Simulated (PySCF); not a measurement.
**C₄H₉AlO (SMILES C[O+]1CC=[CH][AlH2-]1): density, localisation and related maps**

Input

```
{"job": {"kind": "uv", "xc": "B3LYP", "basis": "def2-SVPD", "nstates": 8, "ntriplets": 3}, "charge": 0, "multiplicity": 1}
C      1.887223     0.178358    -0.352379
O      0.513736     0.112369    -0.069370
C     -0.138931    -1.082542    -0.453828
C     -1.582622    -0.944478    -0.061668
C     -2.003029     0.174360     0.534428
Al    -0.478194     1.471240     0.765253
H      2.434513    -0.612778     0.169049
H      2.071046     0.101021    -1.428012
H      2.224667     1.151025     0.004988
H      0.325498    -1.942428     0.050726
H     -0.038995    -1.231728    -1.539030
H     -2.197334    -1.806023    -0.307419
H     -3.063314     0.193994     0.783869
H     -0.252024     2.649210    -0.241110
H      0.293346     1.596388     2.122590
```

Launched as:

```sh
OMP_NUM_THREADS=1 python probes_run.py task.json out
```

Geometry: GFN2-xTB.

The calculation used B3LYP/def2-SVPD, SCF density, gas phase (PySCF).

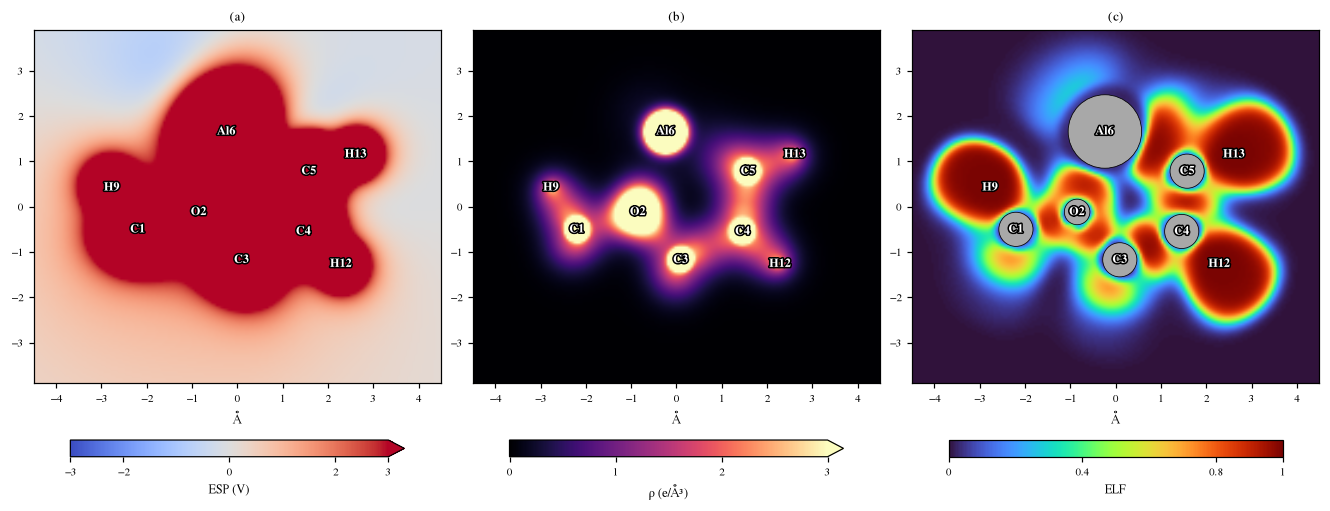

Figure 1. (a) molecular electrostatic potential; (b) electron density; (c) ELF on the plane of atoms C1, O2 and C3. Grey discs cover the atomic cores in the ELF map.

Q: What does the map show?

A: The plane passes through C, O, Al and H nuclei.
C–C (1.34 Å): ρ is about 2.3 e/Å³ halfway; the ELF peaks at about 0.90 between the atoms: a multiple bond.
C–O (1.40 Å): the density is about 2.1 e/Å³ at the midpoint, with its minimum of 1.7 e/Å³ about 0.5 Å from C; the ELF peaks at about 0.90 between the atoms: a shared but strongly polarised pair.
Al–O (1.88 Å): ρ at the midpoint is about 0.53 e/Å³; the ELF peaks at about 0.90 in the valence shell of O, 0.6 Å from its nucleus, and is about 0.40 at the midpoint.
C–Al (2.02 Å): the density is about 0.65 e/Å³ at the midpoint; the ELF peaks at about 0.95 between the atoms (a shared but strongly polarised pair).
C–H (1.09 Å): ρ is about 2 e/Å³ halfway; the ELF climbs to about 1 towards the hydrogen, as it does in any bond to H; an ordinary covalent bond to hydrogen.
In this plane, outside the dense part of the molecule, the potential is most negative (−0.7 V) near H15, which lies off the plane.

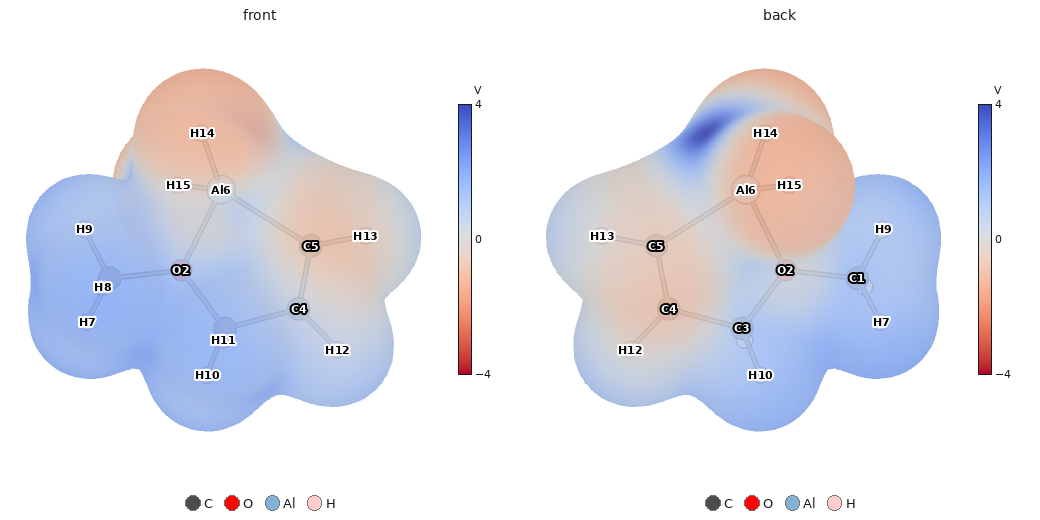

Figure 2. The electrostatic potential painted on the density surface at 0.004 e/bohr³, seen from the front and from behind; red is negative and blue positive.

Q: Which sites attract a positive test charge, and which a negative one?

A: A positive charge is drawn to the negative regions and a negative charge to the positive ones. The most negative region (about −1.3 V) lies over H14 and H15, the most positive (about +3.2 V) over Al6.

Cost: the TDDFT B3LYP/def2-SVPD run behind this (15 atoms in its input) needed 25 s (wall time) on one thread of Intel Xeon 6975P-C, with a peak memory of 0.8 GiB. The host was shared with other jobs.
